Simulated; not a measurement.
**Geometry relaxation of F2**

System: F2.
Method: RHF/def2-TZVPD.

Figures and captions count atoms from 1; the log counts them from 0 in places.

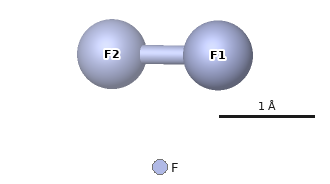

*The input geometry (ball-and-stick view, seen at a tilt; atoms are numbered from 1 in the order of the input).*

Bond lengths as drawn: F–F 1.20 Å.

**Input**
```yaml
crystal:
  periodic: [false, false, false]
  atoms:
    - { symbol: F, position_ang: [0.0, 0.0, 0.0] }
    - { symbol: F, position_ang: [1.2, 0.0, 0.0] }
basis:
  gaussian: { orbitals: def2-TZVPD }
hamiltonian:
  xc: hf
output:
  forces: true
relax:
  f_tol: 0.003
  max_steps: 120
```

Run on 1 thread of Arm Neoverse V2, 112 GiB of memory available, shared host.

Launched with:
```bash
dft run input.yaml --threads 1 --pin off --max-ram 2560MiB --backend cpu --events-out ev --progress --plain --runs-dir out
```

**What the program printed**
```
The last accepted step is kept in [file] (removed where the run ends without a failure and the disk answers)
Engine: dft, aarch64-unknown-linux-gnu
Functional definition: HF
  exchange = exact_x
  correlation = 0
460 factors; their error is unknown
mean field evaluation 1: about -5407.3968 eV, gradient 2.4e1 eV
mean field evaluation 2: about -5408.0837 eV, gradient 7.7e0 eV
mean field evaluation 4: about -5408.1447 eV, gradient 4.2e-1 eV
mean field evaluation 8: about -5408.2342 eV, gradient 9.8e-6 eV
mean field -5408.23421948 eV, -198.7489417332 hartree, gradient 1.7e-5 eV, S^2 0.000000; 0 other end points of the search recorded, 0 dependent functions left out
the calculation of the forces begins
reference -5408.23421948 eV, -198.7489417332 hartree; 9, 9 occupied and 71, 71 virtual orbitals, 460 factors
relax step   1: F+E_penalty+E_count = -5408.23421948 eV  Δ(F+E_penalty+E_count) = +0.000e0 eV  max|allowed force component| = 1.071e1 eV/Å  Δτ_max = 0.0000 Å  (30 SCF iters, accepted)
these checks for a lower state are left out or cut short: starts, cluster_reference, orbital_swaps, neighbouring_geometries, increment
460 factors; their error is unknown
mean field evaluation 16: about -5408.7378 eV, gradient 1.1e-4 eV
mean field -5408.81606629 eV, -198.7703242090 hartree, gradient 1.5e-5 eV, S^2 0.000000; 0 other end points of the search recorded, 0 dependent functions left out
the calculation of the forces begins
reference -5408.81606629 eV, -198.7703242090 hartree; 9, 9 occupied and 71, 71 virtual orbitals, 460 factors
relax step   2: F+E_penalty+E_count = -5408.81606629 eV  Δ(F+E_penalty+E_count) = -5.818e-1 eV  max|allowed force component| = 1.513e0 eV/Å  Δτ_max = 0.0514 Å  (34 SCF iters, accepted)
these checks for a lower state are left out or cut short: starts, cluster_reference, orbital_swaps, neighbouring_geometries, increment
460 factors; their error is unknown
mean field -5408.83360124 eV, -198.7709686066 hartree, gradient 1.4e-5 eV, S^2 0.000000; 0 other end points of the search recorded, 0 dependent functions left out
the calculation of the forces begins
reference -5408.83360124 eV, -198.7709686066 hartree; 9, 9 occupied and 71, 71 virtual orbitals, 460 factors
relax step   3: F+E_penalty+E_count = -5408.83360124 eV  Δ(F+E_penalty+E_count) = -1.753e-2 eV  max|allowed force component| = 3.168e-1 eV/Å  Δτ_max = 0.0097 Å  (29 SCF iters, accepted)
these checks for a lower state are left out or cut short: starts, cluster_reference, orbital_swaps, neighbouring_geometries, increment
460 factors; their error is unknown
mean field evaluation 32: about -5408.8345 eV, gradient 1.2e-4 eV
mean field -5408.83447129 eV, -198.7710005801 hartree, gradient 1.4e-5 eV, S^2 0.000000; 0 other end points of the search recorded, 0 dependent functions left out
the calculation of the forces begins
reference -5408.83447129 eV, -198.7710005801 hartree; 9, 9 occupied and 71, 71 virtual orbitals, 460 factors
relax step   4: F+E_penalty+E_count = -5408.83447129 eV  Δ(F+E_penalty+E_count) = -8.700e-4 eV  max|allowed force component| = 1.989e-2 eV/Å  Δτ_max = 0.0030 Å  (29 SCF iters, accepted)
these checks for a lower state are left out or cut short: starts, cluster_reference, orbital_swaps, neighbouring_geometries, increment
460 factors; their error is unknown
mean field -5408.83447481 eV, -198.7710007097 hartree, gradient 1.4e-5 eV, S^2 0.000000; 0 other end points of the search recorded, 0 dependent functions left out
the calculation of the forces begins
reference -5408.83447481 eV, -198.7710007097 hartree; 9, 9 occupied and 71, 71 virtual orbitals, 460 factors
relax step   5: F+E_penalty+E_count = -5408.83447481 eV  Δ(F+E_penalty+E_count) = -3.527e-6 eV  max|allowed force component| = 1.579e-4 eV/Å  Δτ_max = 0.0002 Å  (30 SCF iters, accepted)
```

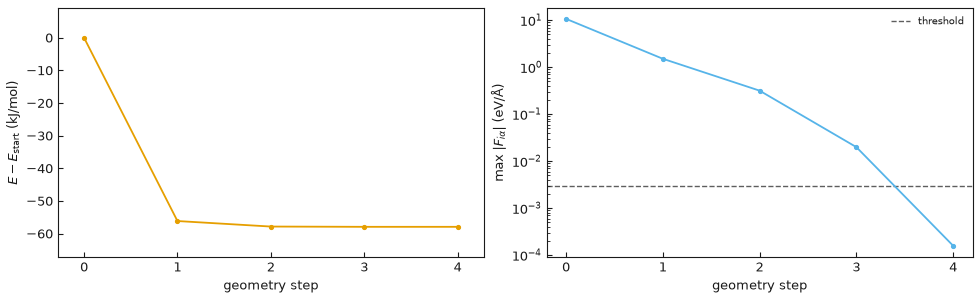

*Progress of the relaxation, step by step (the first geometry is step 0 here and step 1 in the log).*

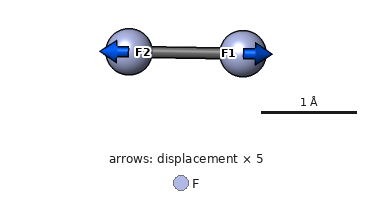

*The starting structure with the displacements as blue arrows, magnified 5 times (ball-and-stick view, seen at a tilt). The two geometries are laid on each other by the best rigid fit.*

After 4 geometry steps the energy has fallen by 57.9 kJ/mol. Largest force component: 11 eV/Å at the start, 0.00016 eV/Å at the end. The largest moves after the best rigid fit, 0.064 Å, are those of F1 and F2. Among the contacts that change: F1–F2 1.200 → 1.328 Å. (Atoms are counted from 1 in the order of the input.)

```
460 factors; their error is unknown
mean field -5408.83447481 eV, -198.7710007097 hartree, gradient 1.4e-5 eV, S^2 0.000000; 1 other end points of the search recorded, 0 dependent functions left out
the calculation of the forces begins
reference -5408.83447481 eV, -198.7710007097 hartree; 9, 9 occupied and 71, 71 virtual orbitals, 460 factors
Total energy: -5408.83447481 eV, -198.7710007097 hartree
Atom 0 at    -0.063926    -0.000000     0.000000 Å, force     0.000158     0.000000     0.000000 eV/Å
Atom 1 at     1.263926     0.000000    -0.000000 Å, force    -0.000158    -0.000000    -0.000000 eV/Å
Dipole moment:    -0.000000    -0.000000    -0.000000 e Å
```

**Trajectory as extended XYZ (Å, eV, eV/Å), 5 frames, from step=1 to step=5**
```
2
Properties=species:S:1:pos:R:3:forces:R:3 step=1 energy=-5408.23422
F     0.0000    0.0000    0.0000  -10.7052   0.0000   0.0000
F     1.2000    0.0000    0.0000   10.7052   0.0000   0.0000
2
Properties=species:S:1:pos:R:3:forces:R:3 step=2 energy=-5408.81607
F    -0.0514    0.0000    0.0000   -1.5125   0.0000   0.0000
F     1.2514    0.0000    0.0000    1.5125   0.0000   0.0000
2
Properties=species:S:1:pos:R:3:forces:R:3 step=3 energy=-5408.83360
F    -0.0612    0.0000    0.0000   -0.3168   0.0000   0.0000
F     1.2612    0.0000    0.0000    0.3168   0.0000   0.0000
2
Properties=species:S:1:pos:R:3:forces:R:3 step=4 energy=-5408.83447
F    -0.0641    0.0000    0.0000    0.0199   0.0000   0.0000
F     1.2641    0.0000    0.0000   -0.0199   0.0000   0.0000
2
Properties=species:S:1:pos:R:3:forces:R:3 step=5 energy=-5408.83447
F    -0.0639    0.0000    0.0000    0.0002   0.0000   0.0000
F     1.2639    0.0000    0.0000   -0.0002   0.0000   0.0000
```

**Results in brief**

| quantity | value |
| --- | --- |
| outcome | converged |
| total energy | −5408.8345 eV |
| mean-field energy | −5408.8345 eV |
| largest force (length of the vector) at the end | under 0.001 eV/Å |
| wall time | 1.6 s |
| peak memory | 0.1 GiB |
